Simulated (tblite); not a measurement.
C₅H₄OS: molecular dynamics

System: C₅H₄OS (3-thiophenecarboxaldehyde), SMILES O=Cc1ccsc1.
Method: GFN2-xTB Langevin dynamics, gas phase (tblite 0.8.0).

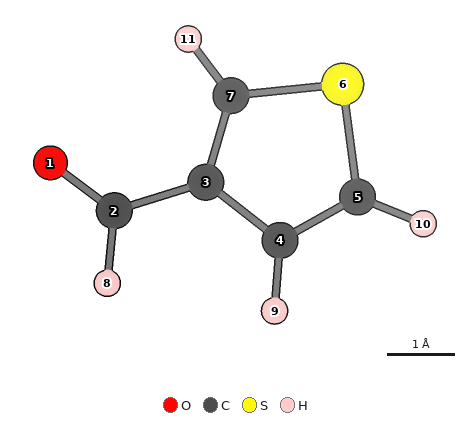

The starting structure (ball-and-stick view, seen on its broad side; atoms are numbered from 1 in the order of the input).

Input:
```
{"job": {"dt": 1.5, "steps": 8000, "equilibration": 400, "friction": 0.005, "h_mass": 4.0, "temperature": 900, "xc": "GFN2-xTB", "basis": "xTB", "kind": "md"}, "charge": 0, "multiplicity": 1}
O     -2.789860     0.210531    -0.078232
C     -1.800594    -0.433515     0.166510
C     -0.427769     0.018604    -0.013919
C      0.724061    -0.767343     0.278250
C      1.878287    -0.110773     0.022350
S      1.598584     1.481925    -0.580440
C     -0.087684     1.261162    -0.487959
H     -1.872962    -1.465053     0.565612
H      0.674933    -1.771536     0.658951
H      2.885382    -0.455557     0.146804
H     -0.760681     2.042237    -0.781782
```

The first line tells a small driver script what to run in tblite; the rest is the geometry in Å.

Run as:
```bash
OMP_NUM_THREADS=1 python <driver script> task.json out
```

Log:
```
t/fs     T/K   E - E0/eV
     0.0    674.2     0.0000
   525.0    758.9     0.7304
  1050.0   1021.3     0.8293
  1575.0    976.6     1.0981
  2100.0    387.7     1.3439
  2625.0    780.1     0.9201
  3150.0    661.9     1.1662
  3675.0    563.4     0.8330
  4200.0   1238.8     1.5255
  4725.0    997.9     0.9790
  5250.0    947.2     1.2890
  5775.0    551.4     1.1018
  6300.0    832.1     0.9034
  6825.0    649.3     0.6431
  7350.0    780.3     1.3365
  7875.0    988.3     0.9143
  8400.0    809.0     1.4315
  8925.0   1057.8     1.1560
  9450.0    812.8     0.4870
  9975.0    863.8     0.9781
 10500.0    736.1     1.4014
 11025.0    620.6     1.2682
 11550.0    790.7     1.4094
 12075.0    978.1     1.0186
 12600.0    485.8     1.1895
```

Trajectory as extended XYZ (Å, eV, eV/Å), 19 of the 25 frames kept, from step=0 to step=8400:
```
11
Properties=species:S:1:pos:R:3:forces:R:3 step=0 time_fs=0.0 energy=-544.53197 temperature=674.2
O    -2.7899    0.2105   -0.0782    0.0010   0.0000   0.0010
C    -1.8006   -0.4335    0.1665    0.0030  -0.0020  -0.0010
C    -0.4278    0.0186   -0.0139    0.0010   0.0000   0.0010
C     0.7241   -0.7673    0.2783   -0.0020   0.0000  -0.0010
C     1.8783   -0.1108    0.0224   -0.0010   0.0000  -0.0010
S     1.5986    1.4819   -0.5804   -0.0020   0.0010  -0.0020
C    -0.0877    1.2612   -0.4880    0.0000  -0.0010  -0.0010
H    -1.8730   -1.4651    0.5656    0.0000   0.0020  -0.0020
H     0.6749   -1.7715    0.6590   -0.0020   0.0000   0.0020
H     2.8854   -0.4556    0.1468    0.0000   0.0010   0.0010
H    -0.7607    2.0422   -0.7818    0.0010   0.0000   0.0020
11
Properties=species:S:1:pos:R:3:forces:R:3 step=350 time_fs=525.0 energy=-543.80161 temperature=758.9
O    -2.2928    0.0881    0.4257   -1.4410  -0.1370   0.1770
C    -1.2827   -0.3534   -0.0175    2.0440   1.0180  -0.1060
C    -0.0454    0.5120   -0.1051   -1.0040   0.4310   1.6380
C     1.2220   -0.0977    0.0339    0.9700   2.7870  -1.3820
C     2.1934    0.8838   -0.0397    1.8330  -0.7670   1.1470
S     1.5762    2.5468    0.1022    1.2870  -1.9780   0.0200
C     0.0320    1.9037    0.1764   -1.2480  -1.3780  -1.3340
H    -1.1145   -1.4237   -0.3068   -0.1670   0.5110   0.0580
H     1.4197   -1.1211   -0.0755    0.1670  -0.8680   0.0430
H     3.3192    0.6383    0.0873   -2.0440   0.8110  -0.3750
H    -0.7361    2.6560    0.1242   -0.3960  -0.4300   0.1140
11
Properties=species:S:1:pos:R:3:forces:R:3 step=1050 time_fs=1575.0 energy=-543.43385 temperature=976.6
O     4.2081   -2.5738   -0.8678    0.1730  -0.1380  -0.3890
C     3.4031   -1.7789   -1.2696   -0.5080   0.3880   2.2870
C     2.3230   -1.2924   -0.2158    1.7300   1.6050  -0.1040
C     0.9834   -1.1109   -0.4607   -4.3660  -1.4270  -0.5580
C     0.1932   -0.5609    0.5562    3.3140  -0.8010  -0.4100
S     1.1929   -0.1314    1.9390    0.5710  -0.6370  -2.0440
C     2.5745   -0.6972    1.0302    1.1990  -0.5610  -0.3610
H     3.5355   -1.3526   -2.3018   -0.8920  -0.0100   0.7360
H     0.4035   -1.7223   -1.2452    1.0490   1.3880   0.7620
H    -0.8327   -0.5416    0.6283   -1.5780   0.2170   0.0060
H     3.5916   -0.5902    1.4213   -0.6930  -0.0220   0.0750
11
Properties=species:S:1:pos:R:3:forces:R:3 step=1400 time_fs=2100.0 energy=-543.18812 temperature=387.7
O     4.8937   -0.0161   -1.5996   -1.5130   1.7710   1.8540
C     4.1931    0.8250   -0.9843    2.2860  -3.4400  -2.5480
C     2.8012    0.6495   -0.7827   -3.8870  -2.1690   3.4030
C     1.8425    1.4538   -1.4507    2.2730  -1.2100   0.7050
C     0.6147    1.0254   -1.3396   -4.3180   0.5730   0.1820
S     0.3843   -0.3147   -0.2850    0.4500   0.6690   0.4530
C     2.0320   -0.2262    0.1156    2.2190   1.8010  -3.2270
H     4.6033    1.7753   -0.8174    0.5980   1.6800   0.4940
H     2.2529    2.1520   -2.0544    0.4290   2.3120  -1.7990
H    -0.3056    1.6232   -1.5348    0.8880  -0.8440  -0.4490
H     2.4586   -0.7792    0.8762    0.5750  -1.1440   0.9330
11
Properties=species:S:1:pos:R:3:forces:R:3 step=1750 time_fs=2625.0 energy=-543.61186 temperature=780.1
O     4.2462   -1.4511   -1.0196   -0.7930   0.7670  -1.2880
C     4.0666   -0.3706   -1.5769   -0.6200  -0.5950   1.6770
C     2.7195    0.1231   -2.0855    4.2100   0.7250   1.0670
C     2.2718    1.4898   -2.2529    0.6670  -2.1850   0.3740
C     0.9431    1.4609   -2.3397   -1.6050   0.4730  -2.0040
S     0.3296   -0.1501   -2.7126   -1.0460   0.9740   0.7630
C     1.8064   -0.8059   -2.2481   -1.9650  -0.3450  -0.8320
H     4.8910    0.3145   -1.3938    0.0520   0.9550  -0.7860
H     3.0197    2.2123   -2.3690    0.2060   1.2130   0.4030
H     0.2469    2.2415   -2.6403    0.3950  -0.0460   0.4300
H     1.8498   -1.8295   -2.2201    0.5000  -1.9390   0.1970
11
Properties=species:S:1:pos:R:3:forces:R:3 step=2450 time_fs=3675.0 energy=-543.69901 temperature=563.4
O     6.2836   -0.2673    0.5288   -0.8040   0.1930  -1.9100
C     5.6041   -0.1824   -0.4943    0.5620  -0.4660   1.5180
C     4.1482   -0.2894   -0.5567    1.0860   1.4330  -2.4720
C     3.6018    0.2051   -1.8565   -3.0250  -1.2910   2.7630
C     2.1949    0.1369   -1.7597    2.8800  -0.8130   1.4050
S     1.6917   -0.5860   -0.1871   -0.7340   0.7790  -1.2510
C     3.2551   -0.6499    0.3904    1.1470   0.0970   2.4940
H     5.9994   -0.0445   -1.5442    0.3920  -0.0090   0.9530
H     4.2878    0.5769   -2.5918   -0.5800   0.0070  -0.2290
H     1.3560    0.3553   -2.3461   -0.3010   0.3220  -0.9120
H     3.5205   -0.7593    1.5216   -0.6230  -0.2520  -2.3580
11
Properties=species:S:1:pos:R:3:forces:R:3 step=2800 time_fs=4200.0 energy=-543.00649 temperature=1238.8
O     6.5612   -1.2081    0.1743    1.8760  -3.9730   1.2890
C     5.9556   -0.3824   -0.3554   -3.8120   2.7180  -2.0050
C     4.5933   -0.3098   -0.9964   -0.2260  -1.1640  -1.0060
C     3.8808    0.6858   -1.7832    1.8870   0.7290   2.2350
C     2.5619    0.4714   -1.6438   -2.8050   2.6900  -1.4280
S     2.0616   -1.0267   -1.0795    1.3530  -1.1090   1.1130
C     3.7306   -1.2827   -0.6420   -0.6150  -0.7000   0.0210
H     6.1472    0.6151   -0.1668    1.3420   3.0310   0.2280
H     4.4968    1.5764   -1.9106   -0.9830   0.0300  -0.6940
H     1.6061    1.1310   -1.8142    2.3080  -0.8470  -0.3910
H     4.1373   -2.0576   -0.0728   -0.3270  -1.4050   0.6380
11
Properties=species:S:1:pos:R:3:forces:R:3 step=3150 time_fs=4725.0 energy=-543.55300 temperature=997.9
O     5.5047    0.0527    1.8530    2.2270  -0.5890   0.3840
C     4.3844    0.3756    1.7626   -3.5780   0.4880  -0.2490
C     3.3288   -0.3758    1.0210   -0.9170   3.2750  -0.8880
C     2.4305    0.3961    0.0916    2.3320   0.2240   2.1510
C     2.0363   -0.2617   -0.9763   -0.5330  -1.0220  -1.9580
S     2.5420   -1.9346   -0.9051    0.0470   0.1270   1.5390
C     3.3198   -1.6352    0.6946   -0.3630  -2.2580  -2.7910
H     3.9404    1.3361    2.1194    0.5240   0.0780   0.1370
H     2.5005    1.4256    0.2951   -0.7530   1.0930  -0.2630
H     1.5348    0.0334   -1.9310    0.3960  -0.1230   1.3920
H     3.9322   -2.3741    1.0848    0.6180  -1.2930   0.5450
11
Properties=species:S:1:pos:R:3:forces:R:3 step=3850 time_fs=5775.0 energy=-543.43020 temperature=551.4
O     4.0525   -5.0320    2.1261    0.2020  -1.0460   0.6690
C     3.5214   -4.0360    1.7889   -0.5510   2.4490  -2.5420
C     3.0311   -3.8030    0.2960   -0.0350   2.5910   1.1220
C     2.9486   -2.4412   -0.2511    1.4810  -0.2320   4.0290
C     2.8540   -2.2863   -1.5492   -0.6250   1.5520  -0.8310
S     2.4995   -3.7661   -2.2380   -0.3340  -1.4410  -1.8340
C     2.7067   -4.5694   -0.7694    1.1910  -3.5140   0.9060
H     3.5497   -3.0356    2.4487   -0.3980  -1.5960  -1.1760
H     3.2162   -1.6185    0.3726   -0.0670   0.4880   0.4550
H     2.8136   -1.2944   -1.9866   -0.0460  -0.6310  -0.4110
H     2.8951   -5.6863   -0.7316   -0.8170   1.3790  -0.3870
11
Properties=species:S:1:pos:R:3:forces:R:3 step=4200 time_fs=6300.0 energy=-543.62860 temperature=832.1
O     3.5258   -6.4595    0.7966    0.6660  -0.9950  -0.8860
C     3.1030   -5.4919    1.3309   -0.8550   0.0200   2.5060
C     2.9612   -4.1526    0.8182    0.4560  -0.3220  -2.2750
C     2.1026   -3.2727    1.4442   -0.1940  -0.6670   4.0130
C     1.8066   -2.1679    0.7887    0.1420   2.1440  -0.8990
S     2.7312   -2.1015   -0.6554   -0.4090   0.6710  -1.1940
C     3.3267   -3.6445   -0.4535   -1.4520   0.1260   3.9430
H     2.6638   -5.6404    2.4847    0.6880   0.6410  -1.9580
H     1.9489   -3.5090    2.5271   -0.7170   0.5040  -1.0960
H     1.2787   -1.2463    0.9569   -0.1900  -0.3510   0.5440
H     3.6816   -4.1853   -1.2037    1.8650  -1.7710  -2.6990
11
Properties=species:S:1:pos:R:3:forces:R:3 step=4550 time_fs=6825.0 energy=-543.88888 temperature=649.3
O     2.1666   -5.8775    1.4418    1.8400  -0.9910   0.6200
C     1.5987   -4.8623    1.2003   -0.4830   1.0360  -0.0210
C     2.1395   -3.4519    1.3923   -0.5610  -1.5620   0.3260
C     1.3118   -2.3207    1.5991    1.1720   2.0590  -0.1940
C     2.0319   -1.1268    1.6802   -0.1890  -0.6340  -0.8440
S     3.7287   -1.4397    1.5150   -0.5500   0.0490   0.2530
C     3.4749   -3.1413    1.4418   -0.1500   1.1560  -0.0200
H     0.5901   -5.0847    0.8067   -0.4380   1.5220  -0.1500
H     0.2633   -2.2831    1.7510   -0.5470  -0.3850  -0.1990
H     1.7455   -0.0661    1.5586   -0.1050  -1.1360   0.5390
H     4.4219   -3.6094    1.4894    0.0110  -1.1140  -0.3100
11
Properties=species:S:1:pos:R:3:forces:R:3 step=5250 time_fs=7875.0 energy=-543.61771 temperature=988.3
O     2.1370   -3.4412    3.1068    0.3120  -1.3980   2.2720
C     2.3928   -2.7446    2.2020   -1.5440   0.7580  -2.5490
C     2.9712   -1.4330    2.0933    3.7670   0.9660   1.1220
C     2.2828   -0.2590    1.8893   -1.0920   1.8800  -1.1660
C     3.1029    0.8206    1.6926    0.4970   0.1620   0.3240
S     4.7992    0.4805    1.9665   -1.4030   0.8240  -0.5560
C     4.3550   -1.0983    2.2139   -3.4610  -0.9100  -0.0900
H     1.8841   -2.9674    1.2110    0.3170  -0.1530  -0.0730
H     1.1995   -0.1550    1.7566    0.5870  -0.1870   0.1250
H     2.8695    1.8113    1.3789   -0.3340   0.2450   0.1940
H     5.0429   -1.8281    2.1994    2.3540  -2.1870   0.3960
11
Properties=species:S:1:pos:R:3:forces:R:3 step=5600 time_fs=8400.0 energy=-543.10050 temperature=809.0
O     2.8171   -2.7307    1.1630    0.8170   0.0760  -1.5080
C     2.9591   -1.9686    2.0602   -0.5480  -0.4960   2.3660
C     3.9184   -0.8831    2.4159    2.4710  -2.5760   1.4440
C     3.5978    0.4316    2.3317   -1.5210   0.6670  -0.9770
C     4.5917    1.2930    2.5727    0.0960   0.8300   1.1630
S     5.8439    0.4640    3.4056    1.5910   1.3030   0.0570
C     5.2194   -1.0345    3.1053   -4.0960  -2.5500  -2.6070
H     2.2406   -2.1943    2.9265    0.3310   0.8380   0.0030
H     2.6355    0.8128    2.0984   -0.6290  -0.0140  -0.7070
H     4.3177    2.3328    2.5101    1.0630   0.1410   0.3910
H     5.5248   -2.1093    3.1997    0.4240   1.7810   0.3760
11
Properties=species:S:1:pos:R:3:forces:R:3 step=5950 time_fs=8925.0 energy=-543.37600 temperature=1057.8
O     5.7011   -3.0581   -0.0636    0.2230  -0.4230  -0.9170
C     4.7693   -2.5677    0.4885   -2.7770  -0.5250   0.7580
C     4.7852   -1.5587    1.4994   -0.3310   1.3870   0.5740
C     3.7662   -0.7462    2.2378    1.8710  -1.3150  -2.1750
C     4.4096   -0.3739    3.3214    0.6890   0.9790   2.9880
S     6.0647   -0.8586    3.6363   -0.9540   0.2770   0.0660
C     5.9780   -1.6363    2.1589    1.4550  -0.4300  -1.0980
H     3.6906   -3.0004    0.5878    0.9600  -0.1910  -1.1620
H     2.8626   -0.2263    1.9518    0.0590  -0.9000  -0.2640
H     3.9749    0.0972    4.1618   -0.4060   0.7770   0.4820
H     6.8514   -2.1263    1.6759   -0.7890   0.3630   0.7470
11
Properties=species:S:1:pos:R:3:forces:R:3 step=6650 time_fs=9975.0 energy=-543.55385 temperature=863.8
O     6.5405   -3.4880    0.3691   -0.3450  -1.0460  -1.5170
C     5.7577   -2.6075    0.5650    0.4990   1.3430   1.5210
C     5.8963   -1.9154    1.8605   -0.8920  -1.1350   0.8960
C     5.9323   -0.5331    1.9607    0.6480   0.8440   0.7580
C     6.3099   -0.0852    3.1869    0.7030   2.7210   0.8430
S     6.2113   -1.3446    4.3584    0.8040  -0.1380  -0.5540
C     6.0836   -2.5042    3.0855   -0.1540   0.7310   0.1560
H     5.0277   -2.0574   -0.0930    0.5120  -0.9470  -0.1990
H     5.7595   -0.0024    1.0849    0.0800   1.3140  -1.0040
H     6.7638    0.9942    3.5298   -1.6730  -2.6840  -0.9220
H     6.1671   -3.5095    3.3634   -0.1810  -1.0030   0.0210
11
Properties=species:S:1:pos:R:3:forces:R:3 step=7000 time_fs=10500.0 energy=-543.13059 temperature=736.1
O     4.1211   -0.5111    0.4882    1.5910   1.4010   2.5460
C     4.7683    0.0136    1.4226   -1.6050  -2.0250  -1.7270
C     4.9282   -0.4251    2.7801    0.3990  -2.5470   5.0180
C     6.1594   -0.1406    3.7134   -6.3580  -1.9010   1.4570
C     5.8551   -0.4436    5.0856    2.1780   1.9140  -3.6360
S     4.3454   -1.1165    5.3097   -1.0910  -0.9260  -1.2580
C     3.9729   -1.1893    3.5844    2.0740   2.1230  -0.5480
H     5.2883    0.9445    1.3506    0.4920   0.9900  -0.8190
H     6.8492    0.4688    3.3126    2.4530   1.4130  -0.7010
H     6.4944   -0.0620    5.8826   -0.3900  -0.6160  -0.2420
H     3.0071   -1.5784    3.3078    0.2580   0.1740  -0.0890
11
Properties=species:S:1:pos:R:3:forces:R:3 step=7350 time_fs=11025.0 energy=-543.26377 temperature=620.6
O     3.0727    1.1487    0.4782   -3.5710   0.2250  -1.4970
C     4.0477    0.8866    1.0453    3.4800  -0.0060   2.8440
C     4.3227    0.2635    2.3606    0.0630  -1.9410   2.6690
C     5.5104   -0.6762    2.6271   -1.9320   0.9740  -0.0130
C     5.5679   -1.1018    3.9451   -0.9170  -0.9790  -0.7660
S     4.1361   -0.6520    4.8718    0.4420   1.4560  -1.8270
C     3.5393    0.3741    3.5211    0.7950  -0.0200   0.3420
H     4.9958    1.3183    0.7403    1.0600   0.0730  -0.8270
H     6.0621   -0.9422    1.6932   -0.0520   0.1450   1.5460
H     6.0792   -1.9190    4.5315   -0.0280   1.2200  -1.4060
H     2.8077    1.1426    3.8901    0.6590  -1.1450  -1.0660
11
Properties=species:S:1:pos:R:3:forces:R:3 step=8050 time_fs=12075.0 energy=-543.51341 temperature=978.1
O     3.1823    2.9889    0.3629   -0.1860  -1.3530   0.9690
C     3.3470    1.8999    0.8951    2.2670   3.2190   0.5600
C     4.3080    1.5906    2.0290   -3.0520   2.1000  -0.7280
C     4.8379    0.3148    1.9976    0.8290  -2.0320  -1.8670
C     5.5759    0.0136    3.0665    2.4910  -0.2550   2.5120
S     5.5026    1.3466    4.2267   -0.1490  -0.5240  -0.5130
C     4.4620    2.2890    3.1930    1.5530  -1.0520   0.7720
H     3.0415    1.0027    0.4794   -1.2070  -1.7740  -1.0400
H     4.7388   -0.2897    1.0478    0.2160   0.4910   1.4190
H     6.4134   -0.6951    3.4385   -2.0100   0.7320  -1.2550
H     4.3280    3.2158    3.7014   -0.7530   0.4490  -0.8280
11
Properties=species:S:1:pos:R:3:forces:R:3 step=8400 time_fs=12600.0 energy=-543.34252 temperature=485.8
O     5.9483    4.9231    0.1270    1.1620  -2.0800   1.1370
C     6.4120    3.7896    0.3074   -1.2170   0.9130  -3.3080
C     6.0631    2.7934    1.3055    0.4670   1.7210  -1.2010
C     6.3581    1.4116    1.1289    0.0870   3.0610  -2.1580
C     5.8933    0.6284    2.0284   -0.3390  -1.8050   4.1110
S     5.4281    1.6926    3.3953   -1.1370  -2.4460   1.0680
C     5.3837    3.0560    2.4421    0.6510   0.4330   1.0000
H     6.9557    3.3058   -0.6821   -0.4140   0.7060   2.0270
H     6.5759    1.2397    0.1531    1.1870  -1.2970  -2.3950
H     6.0899   -0.4306    2.1595   -0.4360   0.4170   0.1330
H     5.0851    3.9432    2.9592   -0.0120   0.3780  -0.4150
```

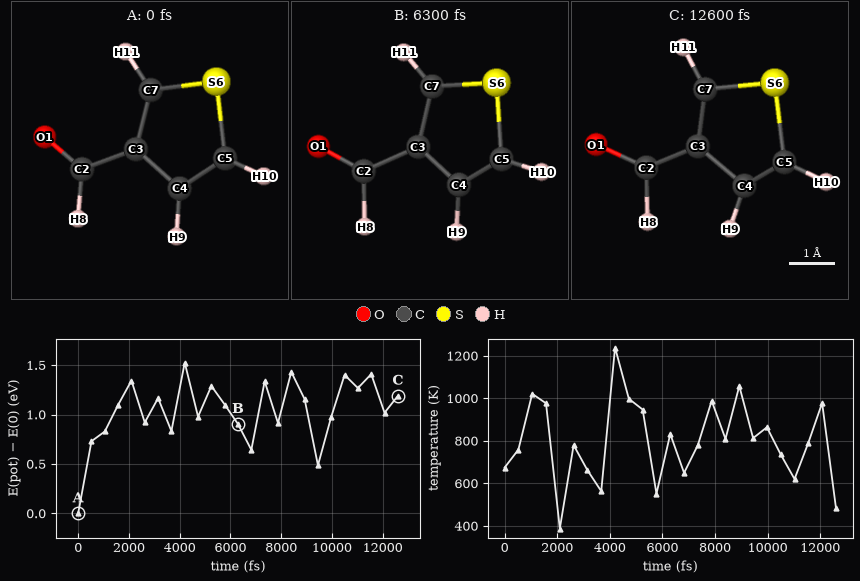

Frames of the molecular dynamics (ball-and-stick, seen at a tilt) above the curves, on which the letters mark them. The trajectory kept here has 25 frames over 12600 fs. The temperature starts at 674 K, ranges from 388 to 1239 K and averages 800 K over the second half. The potential energy ends 1.189 eV above its first value. After an unweighted best fit of the last frame on the first, the root-mean-square displacement is 0.18 Å, and H9 has moved furthest (0.31 Å).

Key numbers:

| quantity | value |
| --- | --- |
| outcome | finished |
| mean temperature over the second half | 800 K |
| trajectory | 25 frames kept, 12600 fs |
| hardware | 1 CPU thread, shared host |
| wall time | 42 s |
| peak memory | 0.38 GiB |

Hardware: one thread of Arm Neoverse V1. The machine was shared with other jobs.
